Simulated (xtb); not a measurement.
**GFN2-xTB run of C2H4BFO2 (SMILES OC1(O)CB1F)**

Aim: the adiabatic ionisation energy of C2H4BFO2 at GFN2-xTB, from 2 runs. 

Program for the calculation: xtb 6.7.1.

4 further runs of the same task are left out: 1 that didn't finish, 3 set aside as unsound or not needed.

### Step 1. The molecule

C2H4BFO2 has 10 atoms, charge 0, and is taken as a singlet. SMILES: `OC1(O)CB1F`. Geometry: a rough force-field guess. This is one conformer, not always the lowest. The run starts from this shape.

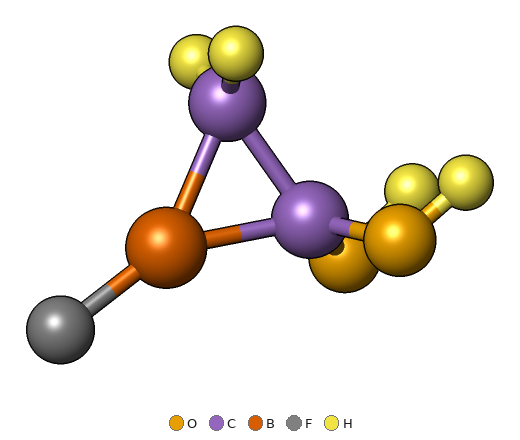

Viewed from a chosen angle; oxygen amber, carbon purple, boron orange, fluorine grey, hydrogen yellow.

### Step 2. A geometry optimisation at GFN2-xTB

File struc.tmol:

```
$coord
     -1.534079667971     -2.312079913480      1.522552338611  o
     -0.457502694772     -0.658569554432     -0.270419808434  c
      0.012850137647     -1.686580566228     -2.669427123646  o
      1.420885073106      1.315249382740      0.687860309364  c
     -1.470206924959      2.185279290517     -0.352055977018  b
     -3.366736063633      4.121681650421     -0.852077509594  f
     -0.283269946081     -3.493158741371      1.987991883106  h
      1.518961858974     -2.902052409588     -2.369527587668  h
      1.469451034509      1.463403910910      2.859911517009  h
      2.846683434136      1.870261945542     -0.539327835968  h
$end
```

On the command line:

```sh
$ xtb struc.tmol --opt --json | tee run.log
```

Output:

```text
* xtb version 6.7.1
[...]
          :  # basis functions                  28          :
[...]
          :  # electrons                        34          :
[...]
          :  Hamiltonian                  GFN2-xTB          :
[...]
          :  net charge                          0          :
          :  unpaired electrons                  0          :
[...]
   *** convergence criteria satisfied after 13 iterations ***
[...]
   *** GEOMETRY OPTIMIZATION CONVERGED AFTER 7 ITERATIONS ***
[...]
   *** convergence criteria satisfied after 3 iterations ***
[...]
         ::                     SUMMARY                     ::
         :::::::::::::::::::::::::::::::::::::::::::::::::::::
         :: total energy             -20.388933397060 Eh    ::
         :: gradient norm              0.000963036048 Eh/a0 ::
         :: HOMO-LUMO gap              3.605013912169 eV    ::
         ::.................................................::
         :: SCC energy               -20.531547490585 Eh    ::
         :: -> isotropic ES            0.087542933302 Eh    ::
         :: -> anisotropic ES          0.000877273876 Eh    ::
         :: -> anisotropic XC         -0.004720077613 Eh    ::
         :: -> dispersion             -0.004441309807 Eh    ::
         :: repulsion energy           0.142614093525 Eh    ::
         :: add. restraining           0.000000000000 Eh    ::
         :: total charge               0.000000000000 e     ::
         :::::::::::::::::::::::::::::::::::::::::::::::::::::
[...]
        17        2.0000           -0.3933488             -10.7036 (HOMO)
        18                         -0.2608670              -7.0986 (LUMO)
[...]
     #   Z          covCN         q      C6AA      α(0)
     1   8 o        1.656    -0.451    21.862     6.312
     2   6 c        3.575     0.193    18.208     6.202
     3   8 o        1.656    -0.452    21.881     6.315
     4   6 c        3.725    -0.204    24.646     7.089
     5   5 b        2.527     0.399    16.951     7.120
     6   9 f        0.722    -0.205    11.292     3.968
     7   1 h        0.804     0.295     0.737     1.349
     8   1 h        0.804     0.294     0.738     1.350
     9   1 h        0.925     0.065     2.137     2.286
    10   1 h        0.925     0.065     2.141     2.288
[...]
     #   Z sym  total        # sym  WBO       # sym  WBO       # sym  WBO
 ---------------------------------------------------------------------------
     1   8 o    1.985 --     2 c    0.989     7 h    0.889
     2   6 c    3.853 --     1 o    0.989     3 o    0.987     5 b    0.937
                             4 c    0.898
     3   8 o    1.984 --     2 c    0.987     8 h    0.889
     4   6 c    3.921 --     5 b    1.008    10 h    0.952     9 h    0.952
                             2 c    0.898
     5   5 b    3.227 --     6 f    1.174     4 c    1.008     2 c    0.937
     6   9 f    1.269 --     5 b    1.174
     7   1 h    0.913 --     1 o    0.889
     8   1 h    0.913 --     3 o    0.889
     9   1 h    0.996 --     4 c    0.952
    10   1 h    0.996 --     4 c    0.952
 ---------------------------------------------------------------------------
[...]
molecular dipole:
                 x           y           z       tot (Debye)
 q only:        1.016      -0.180       0.392
   full:        1.390      -0.373       0.517       3.888
molecular quadrupole (traceless):
[...]
          | TOTAL ENERGY              -20.388933397060 Eh   |
          | GRADIENT NORM               0.000963036048 Eh/α |
          | HOMO-LUMO GAP               3.605013912169 eV   |
           -------------------------------------------------
[...]
```

Standard error:

```text
normal termination of xtb
```

Run time: 0.05 s. Hardware: 1 thread of Intel Xeon 6975P-C (Granite Rapids), shared host.

Steps, from the record of the run:

| step | energy from the first frame kept (eV) |
| --- | --- |
| 0 | 0.0000 |
| 1 | -0.8059 |
| 2 | -1.0172 |
| 3 | -1.0545 |
| 4 | -1.0566 |
| 5 | -1.0569 |
| 6 | -1.0570 |

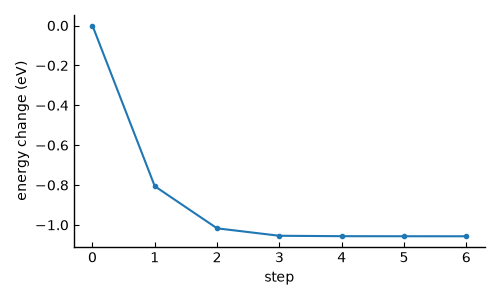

Energy along the run.

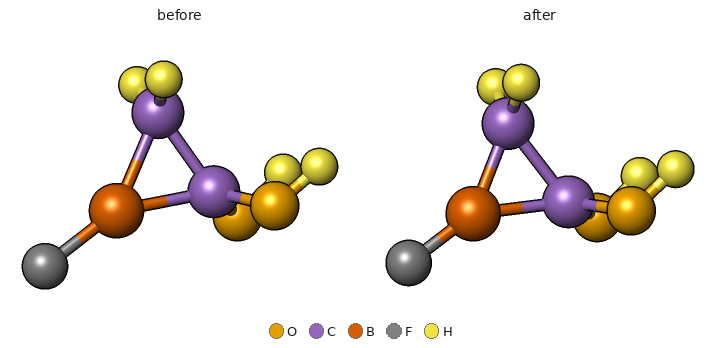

Before and after, at one scale.

After the run. Bond lengths: O1–C2 1.394 Å, C2–O3 1.395 Å, C2–C4 1.565 Å, C2–B5 1.550 Å, C4–B5 1.533 Å, B5–F6 1.304 Å, O1–H7 0.968 Å, O3–H8 0.969 Å, C4–H9 1.082 Å, C4–H10 1.082 Å. Some angles: O1–C2–O3 113.7°, O1–C2–C4 115.9°, O1–C2–B5 120.9°, O3–C2–C4 115.7°, O3–C2–B5 120.1°, C4–C2–B5 59.0°, C2–C4–B5 60.0°, C2–B5–C4 61.0°, C2–B5–F6 150.5°, C4–B5–F6 148.5°.

### Step 3. The doublet cation: a geometry optimisation at GFN2-xTB

File coord:

```
$coord angs
    -0.8195600    -1.2200100     0.7732700  O
    -0.3393800    -0.3223700    -0.1784300  C
     0.0459100    -0.9266700    -1.3755700  O
     0.6172500     0.7942700     0.3568600  C
    -0.7764600     1.1648500    -0.1628300  B
    -1.6606500     2.0899700    -0.4118800  F
    -0.1196700    -1.8375500     1.0314200  H
     0.7914400    -1.5251000    -1.2201500  H
     0.8334200     0.7580800     1.4162800  H
     1.5108100     0.9734400    -0.2260700  H
$end
```

On the command line:

```sh
$ xtb coord --gfn 2 --opt loose --molden -c 1 --uhf 1 -P 1 > coord.out
```

Output:

```text
* xtb version 6.7.1
[...]
          :  # basis functions                  28          :
[...]
          :  # electrons                        33          :
[...]
          :  Hamiltonian                  GFN2-xTB          :
[...]
          :  net charge                          1          :
          :  unpaired electrons                  1          :
[...]
   *** convergence criteria satisfied after 12 iterations ***
[...]
   *** GEOMETRY OPTIMIZATION CONVERGED AFTER 24 ITERATIONS ***
[...]
   *** convergence criteria satisfied after 3 iterations ***
[...]
         ::                     SUMMARY                     ::
         :::::::::::::::::::::::::::::::::::::::::::::::::::::
         :: total energy             -19.928262761613 Eh    ::
         :: gradient norm              0.001109702710 Eh/a0 ::
         :: HOMO-LUMO gap              1.548041095028 eV    ::
         ::.................................................::
         :: SCC energy               -20.082012830581 Eh    ::
         :: -> isotropic ES            0.149158032902 Eh    ::
         :: -> anisotropic ES         -0.000939228829 Eh    ::
         :: -> anisotropic XC         -0.002427302517 Eh    ::
         :: -> dispersion             -0.004284113743 Eh    ::
         :: repulsion energy           0.153750068969 Eh    ::
         :: add. restraining           0.000000000000 Eh    ::
         :: total charge               1.000000000000 e     ::
         :::::::::::::::::::::::::::::::::::::::::::::::::::::
[...]
        17        1.0000           -0.5235984             -14.2478 (HOMO)
        18                         -0.4667090             -12.6998 (LUMO)
[...]
     #   Z          covCN         q      C6AA      α(0)
     1   8 O        1.660    -0.284    18.725     5.842
     2   6 C        2.701     0.336    21.292     7.552
     3   8 O        1.660    -0.284    18.726     5.842
     4   6 C        3.726    -0.162    23.749     6.958
     5   5 B        1.632     0.402    33.467    12.191
     6   9 F        0.722    -0.104    10.296     3.789
     7   1 H        0.804     0.375     0.534     1.147
     8   1 H        0.804     0.375     0.534     1.147
     9   1 H        0.924     0.172     1.251     1.749
    10   1 H        0.924     0.173     1.248     1.747
[...]
     #   Z sym  total        # sym  WBO       # sym  WBO       # sym  WBO
 ---------------------------------------------------------------------------
     1   8 O    2.324 --     2 C    1.275     7 H    0.828     3 O    0.116
     2   6 C    3.877 --     3 O    1.275     1 O    1.275     4 C    1.063
                             5 B    0.223
     3   8 O    2.323 --     2 C    1.275     8 H    0.828     1 O    0.116
     4   6 C    3.963 --     2 C    1.063     5 B    0.969     9 H    0.912
                            10 H    0.910
     5   5 B    2.755 --     6 F    1.384     4 C    0.969     2 C    0.223
     6   9 F    1.454 --     5 B    1.384
     7   1 H    0.859 --     1 O    0.828
     8   1 H    0.859 --     3 O    0.828
     9   1 H    0.970 --     4 C    0.912
    10   1 H    0.970 --     4 C    0.910
 ---------------------------------------------------------------------------
[...]
molecular dipole:
                 x           y           z       tot (Debye)
 q only:        0.070      -0.384      -0.022
   full:       -0.213      -0.907      -0.214       2.430
molecular quadrupole (traceless):
[...]
          | TOTAL ENERGY              -19.928262761613 Eh   |
          | GRADIENT NORM               0.001109702710 Eh/α |
          | HOMO-LUMO GAP               1.548041095028 eV   |
           -------------------------------------------------
[...]
```

Standard error:

```text
normal termination of xtb
```

Wall time 0.095 s (1 thread of Intel Xeon 6975P-C (Granite Rapids), shared host).

Step by step:

| step | energy from the first frame kept (eV) |
| --- | --- |
| 0 | 0.0000 |
| 1 | -0.4940 |
| 2 | -0.8023 |
| 3 | -0.9008 |
| 4 | -1.0237 |
| 5 | -1.0739 |
| 6 | -1.1421 |
| 7 | -1.1939 |
| 8 | -1.1900 |
| 9 | -1.2961 |
| 10 | -1.3144 |
| 11 | -1.4201 |
| 12 | -1.4475 |
| 13 | -1.4859 |
| 14 | -1.4694 |
| 15 | -1.5337 |
| 16 | -1.5454 |
| 17 | -1.5706 |
| 18 | -1.5889 |
| 19 | -1.6103 |
| 20 | -1.6191 |
| 21 | -1.6311 |
| 22 | -1.6354 |
| 23 | -1.6358 |

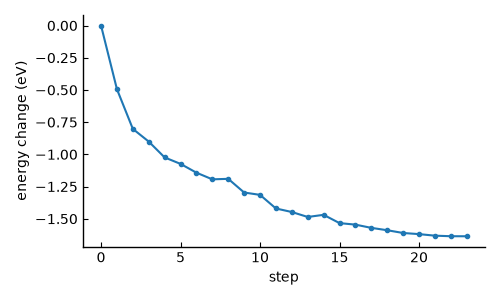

Energy along the run.

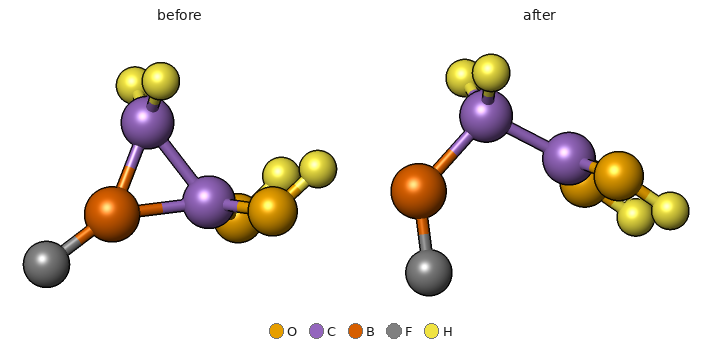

Before and after, at one scale.

After the run. Bond lengths: O1–C2 1.296 Å, C2–O3 1.296 Å, C2–C4 1.469 Å, C4–B5 1.593 Å, B5–F6 1.272 Å, O1–H7 0.974 Å, O3–H8 0.974 Å, C4–H9 1.091 Å, C4–H10 1.092 Å. Some angles: O1–C2–O3 124.0°, O1–C2–C4 117.9°, O3–C2–C4 117.9°, C2–C4–B5 106.1°, C4–B5–F6 130.1°, C2–O1–H7 118.7°, C2–O3–H8 118.8°, C2–C4–H9 111.1°, C2–C4–H10 111.0°, B5–C4–H9 110.3°.

### Step 4. Outcome

Level: GFN2-xTB.

```
                                                               quantity          value
                               run 1, GFN2-xTB: total energy at the end   -20.38893 Eh
                                         run 1, GFN2-xTB: dipole moment         3.89 D
                                           run 1, GFN2-xTB: HOMO energy      -10.70 eV
                                           run 1, GFN2-xTB: LUMO energy       -7.10 eV
                                         run 1, GFN2-xTB: HOMO–LUMO gap        3.60 eV
                                     run 1, GFN2-xTB: dispersion energy  -11.66 kJ/mol
                        run 1, GFN2-xTB: mean polarisability (D4 model)     44.3 bohr³
                                doublet cation: total energy at the end   -19.92826 Eh
                            doublet cation: HOMO energy (partly filled)      -14.25 eV
                                            doublet cation: LUMO energy      -12.70 eV
                                      doublet cation: dispersion energy  -11.25 kJ/mol
                         doublet cation: mean polarisability (D4 model)     48.0 bohr³
adiabatic ionisation energy (to the doublet cation, no zero-point term)      12.535 eV
```

xTB total energies overstate such differences by several eV unless an empirical shift is taken off; none is applied here. The adiabatic ionisation energy (to the doublet cation, no zero-point term) is 12.54 eV (289 kcal/mol). The second species lost a bond as it relaxed, so this leads to another structure. The optimisation (run 1, GFN2-xTB) took 7 steps and changed the energy by -1.057 eV. Mulliken charges (run 1, GFN2-xTB) run from -0.45 on O3 to +0.40 on B5. The optimisation (doublet cation) took 24 steps and changed the energy by -1.636 eV. Bonds broke or formed on the way.
